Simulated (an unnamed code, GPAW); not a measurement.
## A 8-layer slab of Sr(110): simulated STM images

Aim: Tersoff-Hamann images of a 8-layer slab of Sr(110) at several biases.

Method: unnamed-code plane waves; slab in vacuum with a dipole correction, relaxation, in the first sound run; inputs show where later runs differ, in GPAW 26.7.0 and the unnamed code.

### Step 1. The starting structure

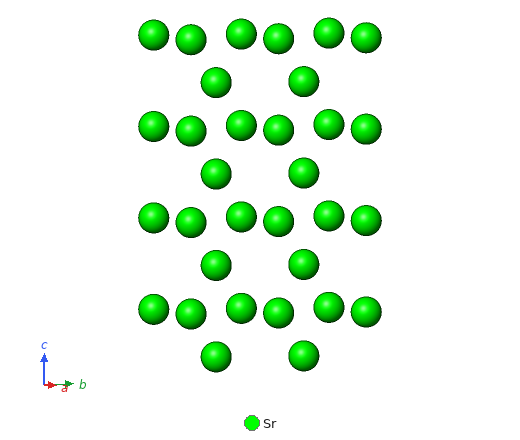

The starting structure, seen from the side, with the c axis up (strontium green). 1×2×1 cells are drawn. Some periodic images of atoms are drawn too.

The cell holds 8 atoms: 8 Sr. Its edges and angles: a = 6.080 Å, b = 4.299 Å, c = 33.047 Å, α = 90.0°, β = 90.0°, γ = 90.0°. Vacuum lies along c.

### Step 2. Relaxing the atoms

Forces are removed first; all later runs use this geometry. The lowest 4 atoms are held at bulk positions and keep their forces.

Input file input.yaml:

```yaml
crystal:
  lattice:
    - [6.08, 0.0, 0.0]
    - [0.0, 4.2992092296, 0.0]
    - [0.0, 0.0, 33.0472323036]
  atoms:
    - { symbol: Sr, position: [0.5, 0.5, 0.272337481] }
    - { symbol: Sr, position: [0.0, 0.0, 0.337383915] }
    - { symbol: Sr, position: [0.5, 0.5, 0.402430349] }
    - { symbol: Sr, position: [0.0, 0.0, 0.467476783] }
    - { symbol: Sr, position: [0.5, 0.5, 0.532523217] }
    - { symbol: Sr, position: [0.0, 0.0, 0.597569651] }
    - { symbol: Sr, position: [0.5, 0.5, 0.662616085] }
    - { symbol: Sr, position: [0.0, 0.0, 0.727662519] }
kpoints:
  mp_grid: { grid: [5, 7, 1] }
hamiltonian:
  xc: pbe
scf:
  occupations: { method: fermi_dirac, width: 0.1 }
efield:
  axis: 3
  dipole_correction: true
  ramp_width: 0.05
relax:
  f_tol: 0.02
  max_steps: 60
  constraints: [{ sites: [0, 1, 2, 3] }]
output:
  write_potential: true
  write_density: true
  volumetric_format: npy
```

Started as:

```
$ dft run input.yaml --threads 4 --pin off --max-ram 8192MiB --backend cpu --events-out ev --progress --plain --runs-dir out
```

Numbers of over 12 decimals in the logs are rounded to 6 here.

The program printed:

```text
Engine: dft, aarch64-unknown-linux-gnu
Pseudopotentials: kind: paw
Pseudopotential: Sr, paw, valence charge 10, recommended cutoff 420 eV (normal), Sr.paw
Functional definition: PBE
  parameter kappa = 0.804
  parameter beta = 0.066725
  exchange = pbe_x(kappa = kappa, mu = beta*pi^2/3)
  correlation = pbe_c(beta = beta)
Crystal: 8 atoms, lattice volume = 863.828 Å³
Basis set: ecut = 420 eV, 16949 PW (Γ), exchange–correlation on 90×60×450 points (8 copies of the dense FFT grid, shifted against one another)
Bands: 48, of which v1, the nominal top of the filled ones, is band 40 counted from 1 (39 counted from 0)
Symmetry: 4 space group operations
k-points: 12 of 35
Non-local potential: Sr, projectors of the file, l = 0: 3, l = 1: 2, l = 2: 2
PAW form: soft (Blöchl's): semilocal exchange-correlation on the pseudo side does not see the compensation charge
PAW one-centre angular grid: Sr, 110 points (default); XC on 64 Gauss nodes
Initial density: superposition of atomic densities (neutral atoms: chi_scale 0, normalization atom), corrected by the library's trained network
Initial wavefunctions: pseudopotential atomic-orbital guess
Functional: x = pbe(κ = 0.804, μ = 0.219515), c = pbe(β = 0.066725)
SCF iter   1: F=—  HF=-28352.768364 eV  |F-HF|=—  |Δ(HF+E_count)|=         —  Δρ=2.63e-3  dr2=4.72e0  ethr=1.77e-3  p=0.000 e·Å  D=1.04e-14 V/Å  ΔV_dip=-0.00 eV  dr2_dipole=3.06e-9  V_vac-E_F(+/−)=2.21/2.21 eV  ⟨swp⟩=16.8  Hψ=8679  notcnv=0
efield: sawtooth ramp at fractional position 0.9750 (placed from the atoms, in the widest stretch of the axis that holds none; the zero of the levels goes with the place), width 0.0500; the density the first Hamiltonian is built on has a dipole p = 0.000 e·Å; the dipole correction subtracts the counter field D = 1.04e-14 V/Å, which shifts the + side's vacuum level by -0.00 eV against the − side's; the planar-averaged density in the ramp window peaks in size at 5.2e-7 e/Å³
automatic band count: the SCF goes on with 56 bands, as 48 were too few: the levels above may hold too much charge
preconditioner: auto → LDOS  [metal: Δε(μ)=0.025 eV  Ē_g=2.102 eV  σ=0.100 eV  W_gap=0.06  n_scr=90 (ndim 8)  ℏωp=5.1 eV  f_vac=0.415  D(μ)=10.80/eV (n_scr^D=42)  β→1.0]
SCF iter   2: F=—  HF=-28352.631555 eV  |F-HF|=—  |Δ(HF+E_count)|=   1.37e-1  Δρ=7.64e-4  dr2=2.05e-2  ethr=1.77e-3  p=-0.000 e·Å  D=-1.96e-5 V/Å  ΔV_dip=0.00 eV  dr2_dipole=1.22e-6  V_vac-E_F(+/−)=2.51/2.51 eV  ⟨swp⟩=2.2  Hψ=832  notcnv=0
SCF iter   3: F=—  HF=-28352.633298 eV  |F-HF|=—  |Δ(HF+E_count)|=   1.74e-3  Δρ=3.75e-4  dr2=8.43e-3  ethr=2.56e-5  p=-0.000 e·Å  D=-7.22e-6 V/Å  ΔV_dip=0.00 eV  dr2_dipole=6.37e-7  V_vac-E_F(+/−)=2.55/2.55 eV  ⟨swp⟩=2.4  Hψ=1173  notcnv=0
SCF iter   4: F=—  HF=-28352.632819 eV  |F-HF|=—  |Δ(HF+E_count)|=   4.80e-4  Δρ=1.00e-4  dr2=1.14e-3  ethr=1.05e-5  p=-0.000 e·Å  D=-2.34e-6 V/Å  ΔV_dip=0.00 eV  dr2_dipole=1.47e-7  V_vac-E_F(+/−)=2.57/2.57 eV  ⟨swp⟩=1.2  Hψ=770  notcnv=0
SCF iter   5: F=—  HF=-28352.632898 eV  |F-HF|=—  |Δ(HF+E_count)|=   7.95e-5  Δρ=3.41e-5  dr2=8.07e-5  ethr=1.43e-6  p=0.000 e·Å  D=1.38e-7 V/Å  ΔV_dip=-0.00 eV  dr2_dipole=3.24e-10  V_vac-E_F(+/−)=2.59/2.59 eV  ⟨swp⟩=1.8  Hψ=716  notcnv=0
SCF iter   6: F=-28352.632918 eV  HF=-28352.632920 eV  |F-HF|=1.68e-6  |Δ(HF+E_count)|=   2.15e-5  Δρ=1.69e-5  dr2=4.85e-6  ethr=1.25e-8  p=-0.000 e·Å  D=-8.91e-7 V/Å  ΔV_dip=0.00 eV  dr2_dipole=9.70e-10  V_vac-E_F(+/−)=2.59/2.59 eV  ⟨swp⟩=15.1  Hψ=7530  notcnv=0
SCF 1 converged in 6 iterations: F = -28352.632918 eV  dr2 = 4.85e-6
  greatest PAW one-centre occupation: 0.988 electrons in one spin orbital (limit 2), on the Sr atom at site 0 (counted from 0), in its partial waves of l = 0
relax step   1: F+E_penalty+E_count = -28352.63291798 eV  Δ(F+E_penalty+E_count) = +0.000e0 eV  max|allowed force component| = 6.904e-2 eV/Å  Δτ_max = 0.0000 Å  (6 SCF iters, dr2 threshold 1.00e-5 eV, accepted)
Bands: 56, of which v1, the nominal top of the filled ones, is band 40 counted from 1 (39 counted from 0)
Initial density: handed on by an earlier stage of this run
Initial wavefunctions: those handed on with the density
iter 1 solved again at ethr=2.17e-5 eV; its pass at ethr=3.10e-3 eV (dr2=1.73e-2 eV) is discarded
SCF iter   1: F=—  HF=-28352.636760 eV  |F-HF|=—  |Δ(HF+E_count)|=         —  Δρ=2.93e-4  dr2=1.06e-2  ethr=2.17e-5  p=-0.000 e·Å  D=-8.93e-7 V/Å  ΔV_dip=0.00 eV  dr2_dipole=1.27e-4  V_vac-E_F(+/−)=2.60/2.60 eV  ⟨swp⟩=2.7  Hψ=2077  notcnv=0
efield: sawtooth ramp at fractional position 0.9750 (handed on by an earlier solve), width 0.0500; the density the first Hamiltonian is built on has a dipole p = -0.000 e·Å; the dipole correction subtracts the counter field D = -8.93e-7 V/Å, which shifts the + side's vacuum level by +0.00 eV against the − side's; the planar-averaged density in the ramp window peaks in size at 7.2e-7 e/Å³
preconditioner: auto → LDOS  [metal: Δε(μ)=0.031 eV  Ē_g=2.158 eV  σ=0.100 eV  W_gap=0.08  n_scr=90 (ndim 8)  ℏωp=5.1 eV  f_vac=0.414  D(μ)=10.78/eV (n_scr^D=42)  β→1.0]
SCF iter   2: F=—  HF=-28352.636281 eV  |F-HF|=—  |Δ(HF+E_count)|=   4.79e-4  Δρ=7.83e-5  dr2=4.08e-4  ethr=1.32e-5  p=0.002 e·Å  D=4.96e-4 V/Å  ΔV_dip=-0.02 eV  dr2_dipole=2.41e-4  V_vac-E_F(+/−)=2.58/2.59 eV  ⟨swp⟩=1.3  Hψ=678  notcnv=0
SCF iter   3: F=—  HF=-28352.636309 eV  |F-HF|=—  |Δ(HF+E_count)|=   2.79e-5  Δρ=3.41e-5  dr2=4.49e-5  ethr=5.09e-7  p=0.001 e·Å  D=1.58e-4 V/Å  ΔV_dip=-0.01 eV  dr2_dipole=5.68e-6  V_vac-E_F(+/−)=2.59/2.59 eV  ⟨swp⟩=2.0  Hψ=1098  notcnv=0
SCF iter   4: F=—  HF=-28352.635949 eV  |F-HF|=—  |Δ(HF+E_count)|=   3.60e-4  Δρ=2.23e-5  dr2=1.04e-5  ethr=5.61e-8  p=0.000 e·Å  D=5.71e-5 V/Å  ΔV_dip=-0.00 eV  dr2_dipole=5.60e-7  V_vac-E_F(+/−)=2.59/2.59 eV  ⟨swp⟩=2.0  Hψ=1118  notcnv=0
SCF iter   5: F=—  HF=-28352.635947 eV  |F-HF|=—  |Δ(HF+E_count)|=   1.38e-6  Δρ=4.87e-6  dr2=1.15e-6  ethr=1.30e-8  p=0.000 e·Å  D=1.83e-5 V/Å  ΔV_dip=-0.00 eV  dr2_dipole=3.35e-7  V_vac-E_F(+/−)=2.59/2.59 eV  ⟨swp⟩=2.1  Hψ=919  notcnv=0
SCF iter   6: F=-28352.635947 eV  HF=-28352.635947 eV  |F-HF|=2.57e-8  |Δ(HF+E_count)|=   1.43e-7  Δρ=2.02e-6  dr2=7.15e-8  ethr=1.25e-10  p=-0.000 e·Å  D=-3.27e-6 V/Å  ΔV_dip=0.00 eV  dr2_dipole=1.99e-10  V_vac-E_F(+/−)=2.59/2.59 eV  ⟨swp⟩=11.4  Hψ=5986  notcnv=0
SCF 2 converged in 6 iterations: F = -28352.635947 eV  dr2 = 7.15e-8
  greatest PAW one-centre occupation: 0.988 electrons in one spin orbital (limit 2), on the Sr atom at site 7 (counted from 0), in its partial waves of l = 0
relax step   2: F+E_penalty+E_count = -28352.63594734 eV  Δ(F+E_penalty+E_count) = -3.029e-3 eV  max|allowed force component| = 4.819e-2 eV/Å  Δτ_max = 0.0496 Å  (6 SCF iters, accepted)
SCF iter   1: F=—  HF=-28352.639012 eV  |F-HF|=—  |Δ(HF+E_count)|=         —  Δρ=5.43e-4  dr2=3.41e-2  ethr=4.58e-4  p=-0.000 e·Å  D=-3.27e-6 V/Å  ΔV_dip=0.00 eV  dr2_dipole=3.94e-7  V_vac-E_F(+/−)=2.60/2.60 eV  ⟨swp⟩=6.8  Hψ=1796  notcnv=0
efield: sawtooth ramp at fractional position 0.9750 (handed on by an earlier solve), width 0.0500; the density the first Hamiltonian is built on has a dipole p = -0.000 e·Å; the dipole correction subtracts the counter field D = -3.27e-6 V/Å, which shifts the + side's vacuum level by +0.00 eV against the − side's; the planar-averaged density in the ramp window peaks in size at 7.2e-7 e/Å³
preconditioner: auto → LDOS  [metal: Δε(μ)=0.029 eV  Ē_g=2.163 eV  σ=0.100 eV  W_gap=0.07  n_scr=90 (ndim 8)  ℏωp=5.1 eV  f_vac=0.418  D(μ)=10.76/eV (n_scr^D=42)  β→1.0]
SCF iter   2: F=—  HF=-28352.638302 eV  |F-HF|=—  |Δ(HF+E_count)|=   7.10e-4  Δρ=1.43e-4  dr2=1.91e-3  ethr=4.26e-5  p=0.004 e·Å  D=8.77e-4 V/Å  ΔV_dip=-0.03 eV  dr2_dipole=1.26e-3  V_vac-E_F(+/−)=2.57/2.60 eV  ⟨swp⟩=1.8  Hψ=791  notcnv=0
SCF iter   3: F=—  HF=-28352.638478 eV  |F-HF|=—  |Δ(HF+E_count)|=   1.76e-4  Δρ=6.69e-5  dr2=1.68e-4  ethr=2.39e-6  p=0.001 e·Å  D=2.55e-4 V/Å  ΔV_dip=-0.01 eV  dr2_dipole=1.37e-5  V_vac-E_F(+/−)=2.59/2.60 eV  ⟨swp⟩=2.0  Hψ=1042  notcnv=0
SCF iter   4: F=—  HF=-28352.638500 eV  |F-HF|=—  |Δ(HF+E_count)|=   2.22e-5  Δρ=4.61e-5  dr2=3.86e-5  ethr=2.10e-7  p=0.000 e·Å  D=7.01e-5 V/Å  ΔV_dip=-0.00 eV  dr2_dipole=1.69e-6  V_vac-E_F(+/−)=2.59/2.60 eV  ⟨swp⟩=2.2  Hψ=1119  notcnv=0
SCF iter   5: F=—  HF=-28352.638116 eV  |F-HF|=—  |Δ(HF+E_count)|=   3.84e-4  Δρ=1.06e-5  dr2=4.57e-6  ethr=4.82e-8  p=-0.000 e·Å  D=-1.84e-6 V/Å  ΔV_dip=0.00 eV  dr2_dipole=8.21e-7  V_vac-E_F(+/−)=2.60/2.60 eV  ⟨swp⟩=2.2  Hψ=1041  notcnv=0
SCF iter   6: F=—  HF=-28352.638117 eV  |F-HF|=—  |Δ(HF+E_count)|=   4.84e-7  Δρ=4.24e-6  dr2=4.95e-7  ethr=5.72e-9  p=-0.000 e·Å  D=-4.80e-5 V/Å  ΔV_dip=0.00 eV  dr2_dipole=1.22e-9  V_vac-E_F(+/−)=2.60/2.60 eV  ⟨swp⟩=2.1  Hψ=849  notcnv=0
SCF iter   7: F=-28352.638117 eV  HF=-28352.638117 eV  |F-HF|=7.27e-9  |Δ(HF+E_count)|=   7.12e-8  Δρ=8.08e-7  dr2=2.01e-8  ethr=1.25e-10  p=-0.000 e·Å  D=-6.76e-5 V/Å  ΔV_dip=0.00 eV  dr2_dipole=2.77e-9  V_vac-E_F(+/−)=2.60/2.60 eV  ⟨swp⟩=12.2  Hψ=5493  notcnv=0
SCF 3 converged in 7 iterations: F = -28352.638117 eV  dr2 = 2.01e-8
relax step   3: F+E_penalty+E_count = -28352.63811697 eV  Δ(F+E_penalty+E_count) = -2.170e-3 eV  max|allowed force component| = 5.480e-3 eV/Å  Δτ_max = 0.0981 Å  (7 SCF iters, accepted)
NSCF: frozen V_eff on 12 k-points
the band table was solved once a step of the walk had ended and its energy, with any forces and stress, was formed, with the checks that follow a solve (3748 applications of the Hamiltonian). They found nothing against the state; the energy, forces and stress were not computed again (output.eigenvalues in the input reference)
WARN: The output density's exchange-correlation potential varies sharply where the density is thin. Do not read a vacuum level from v_tot or v_xc, or from such a field of the output density. On a cell that repeats whose density bears no net charge and no dipole along the vacuum's axis use v_es (v_loc + v_h of the components); under efield.dipole_correction with no amplitude use v_es + v_field, which holds any externa [...]
SCF converged after 7 iterations
Free energy (F): -28352.638117 eV
Harris-Foulkes:  -28352.638117 eV  (|F-HF|=7.27e-9)
Internal energy: -28352.278447 eV  (E = F + TS)
E sigma→0 (E₀):  -28352.458282 eV
Entropy (-TS):   -0.359670 eV (-44.959 meV/atom)
Fermi energy:    1.377401 eV
Dipole field:    D = -0.000034 V/Å  (p = -0.000160 e·Å, saw-weighted, corrected)
Work function:   Φ+ = 2.5968 eV   Φ− = 2.5957 eV
Levels:          The Fermi level and band energies are counted from a zero that moves with the ramp; work functions are not
--- Per-component energies (eV) ---
  E_band       = -1395.596503
  E_kinetic    = 1927.232425
  E_local      = -35093.140172  (includes V_loc(G=0)·N_el)
  E_nonlocal   = 1623.390236
  E_hartree    = 15871.523406
  E_xc         = -1367.113143
  E_vxc        = -1270.349829  (∫ρ·V_xc dr)
  E_paw        = -21557.767275  (= ΣΔE_a)
  E_vpaw       = -325.765065  (= ΣTr[D̂ρ^β])
  E_aug_tail   = -0.000009  (compensation charges beyond the density's cutoff)
  E_efield     = 0.000000  (sawtooth field / dipole correction)
  E_vefield    = -0.000098  (∫n·V_field dr)
  E_ewald      = 10243.596086
  E_smearing   = -0.359670  (= −TS)
  E_closure    = 0.000000  (closes the sum)
  Σ components = -28352.638117   (vs F -28352.638117, Δ=0.00e0)
--- Forces (eV/Å), atoms counted from 1 ---
  atom   1  Sr     0.00000000     0.00000000     0.06899306
  atom   2  Sr     0.00000000     0.00000000     0.02037394
  atom   3  Sr     0.00000000     0.00000000    -0.07015112
  atom   4  Sr     0.00000000     0.00000000    -0.01960230
  atom   5  Sr     0.00000000     0.00000000    -0.00008175
  atom   6  Sr     0.00000000     0.00000000    -0.00542837
  atom   7  Sr     0.00000000     0.00000000     0.00041670
  atom   8  Sr     0.00000000     0.00000000     0.00547961
  max |Σ_I F_I| component: 2.34e-7 eV/Å
--- Band table (eV; the first three rows and the last of 12) ---
  k-point 0: bands = [... 36 lower, 0.2664, 0.8690, 1.0086, 1.1884, 1.5290, 1.6098, 1.7692, 2.1451, ... 12 higher]
  k-point 1: bands = [... 36 lower, 0.4301, 1.0507, 1.1412, 1.3219, 1.6605, 1.6972, 1.8309, 2.0636, ... 12 higher]
  k-point 2: bands = [... 36 lower, 0.7891, 1.2870, 1.4087, 1.4540, 1.6812, 1.8627, 1.8996, 1.9242, ... 12 higher]
  k-point 11: bands = [... 36 lower, 0.8917, 1.2436, 1.3537, 1.4094, 1.4288, 1.5197, 1.5560, 1.6954, ... 12 higher]
--- Relaxed structure (3 steps of the walk, 3 accepted, 0 SCFs on fresh bases) ---
  F+E_penalty+E_count = -28352.63811697 eV   max|allowed force component| = 5.480e-3 eV/Å
  atoms:
    - { symbol: Sr, position: [0.500000, 0.500000, 0.272337481] }
    - { symbol: Sr, position: [0.0, 0.0, 0.337384] }
    - { symbol: Sr, position: [0.500000, 0.500000, 0.402430] }
    - { symbol: Sr, position: [0.0, 0.0, 0.467477] }
    - { symbol: Sr, position: [0.500000, 0.500000, 0.531589] }
    - { symbol: Sr, position: [0.0, 0.0, 0.596858] }
    - { symbol: Sr, position: [0.500000, 0.500000, 0.659897] }
    - { symbol: Sr, position: [0.0, 0.0, 0.723193] }
```

The job ended after 40 s (4 threads of Arm Neoverse V2, shared host; peak memory 1.4 GiB).

The steps of the relaxation:

| step | energy less that of the first step (eV) | largest force component (eV/Å) |
| --- | --- | --- |
| 1 | 0.0000 | 0.0690 |
| 2 | -0.0030 | 0.0482 |
| 3 | -0.0052 | 0.0055 |

The run keeps the 4 symmetry operations that it works with, so distortions that break them were not tested.

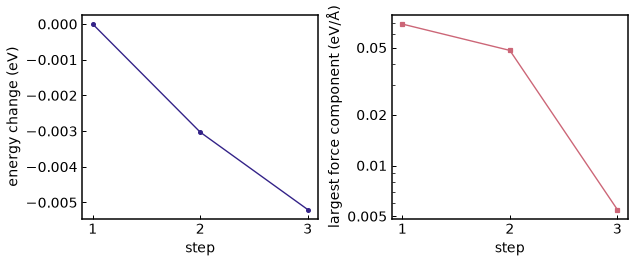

Energy and largest force along the relaxation.

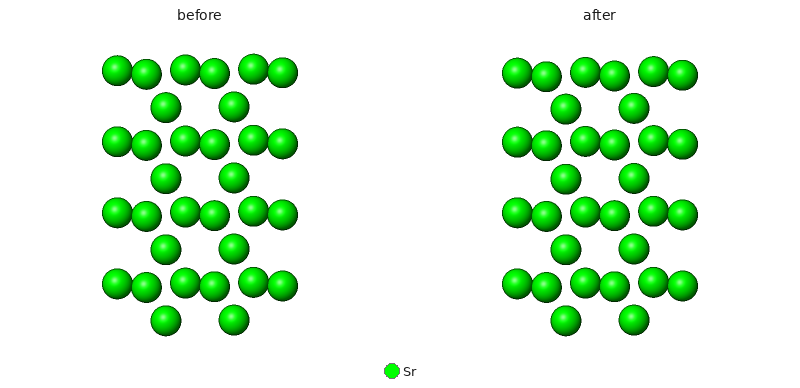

Before and after, at one scale.

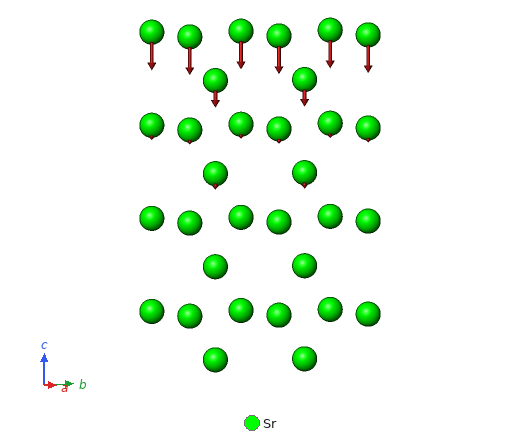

Displacements in the relaxation, exaggerated; the longest in the cell stands for 0.15 Å. 1×2×1 cells are drawn. Some periodic images of atoms are drawn too.

The atoms that moved most (Å):

| atom | dx | dy | dz | length |
| --- | --- | --- | --- | --- |
| Sr8 | 0.000 | 0.000 | -0.148 | 0.148 |
| Sr7 | 0.000 | 0.000 | -0.090 | 0.090 |
| Sr5 | 0.000 | 0.000 | -0.031 | 0.031 |
| Sr6 | 0.000 | 0.000 | -0.024 | 0.024 |

This step gave:

* free energy: -28352.6381 eV
* smearing term TS: 0.3597 eV
* symmetry operations: 4
* upper work function: 2.597 eV
* lower work function: 2.596 eV
* dipole along the normal: -1.60e-4 e·Å
* dipole field: -3.35e-5 V/Å
* vacuum level above: 3.974 eV
* vacuum level below: 3.973 eV

The electrostatic potential energy of an electron (with the applied field's), less the Fermi level, planar mean oscillates, so the rows of the table below give means over windows of 2.06 Å about each position, cut where the curve ends. Its maxima inside the range that stand out by 2 % of the span (Å: eV): 10.1: -0.965, 12.2: -0.830, 14.4: -0.840, 16.5: -0.982, 18.7: -0.801, 20.7: -1.06, 22.8: -1.17. Its minima: 9.0: -8.13, 11.2: -7.86, 13.4: -7.85, 15.4: -7.93, 17.6: -7.87, 19.7: -7.92, 21.7: -7.80, 23.9: -8.15.

Table of electrostatic potential energy of an electron (with the applied field's), less the Fermi level, planar mean by z; means over each step:

| z (Å) | electrostatic potential energy of an electron (with the applied field's), less the Fermi level, planar mean (eV) |
| --- | --- |
| 1.03 | 2.60 |
| 3.09 | 2.59 |
| 5.15 | 2.56 |
| 7.21 | 1.55 |
| 9.27 | -4.16 |
| 11.33 | -4.02 |
| 13.39 | -4.06 |
| 15.45 | -4.09 |
| 17.51 | -4.08 |
| 19.57 | -4.08 |
| 21.63 | -4.11 |
| 23.69 | -4.21 |
| 25.75 | 1.65 |
| 27.81 | 2.57 |
| 29.87 | 2.60 |
| 31.93 | 2.60 |

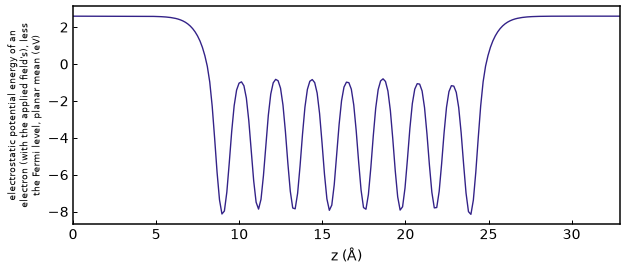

Electrostatic potential energy of an electron (with the applied field's), less the Fermi level, planar mean, plotted against z.

The valence density, planar mean oscillates, so the rows of the table below give means over windows of 2.2 Å about each position, cut where the curve ends. Its maxima inside the range that stand out by 2 % of the span (Å: e/Å³): 9.0: 0.258, 11.2: 0.267, 13.4: 0.265, 15.4: 0.266, 17.6: 0.265, 19.7: 0.266, 21.9: 0.268, 23.9: 0.259. Its minima: 10.1: 0.0778, 12.2: 0.0757, 14.4: 0.0758, 16.5: 0.0801, 18.7: 0.0751, 20.7: 0.0841, 22.9: 0.0835.

The valence density, planar mean by z; means over each step:

| z (Å) | valence density, planar mean (e/Å³) |
| --- | --- |
| 3.30 | 2.3e-5 |
| 5.50 | 0.00105 |
| 7.70 | 0.0636 |
| 9.90 | 0.178 |
| 12.10 | 0.180 |
| 14.30 | 0.180 |
| 16.50 | 0.183 |
| 18.70 | 0.179 |
| 20.90 | 0.188 |
| 23.10 | 0.184 |
| 25.30 | 0.0528 |
| 27.50 | 9.0e-4 |
| 29.70 | 1.9e-5 |

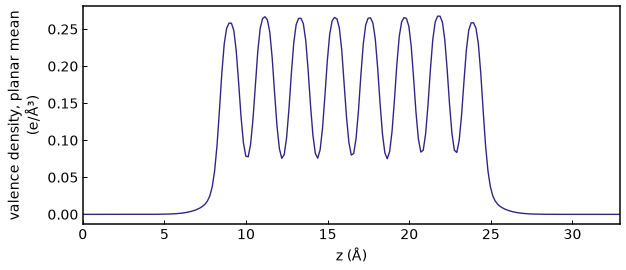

Valence density, planar mean against z.

The relaxation lowered the energy of the cell by 0.00520 eV.

[end of part 1 of 3]

[Logs are printed without paths, hosts, clocks, repeated set-up lines and the standing remarks that a program may print on its own settings, such as how far it seeks lower states.]

[Hosts, paths, dates, database ids (printed as entryN), source tags and the programs' standing remarks are cut or masked in the printed files.]
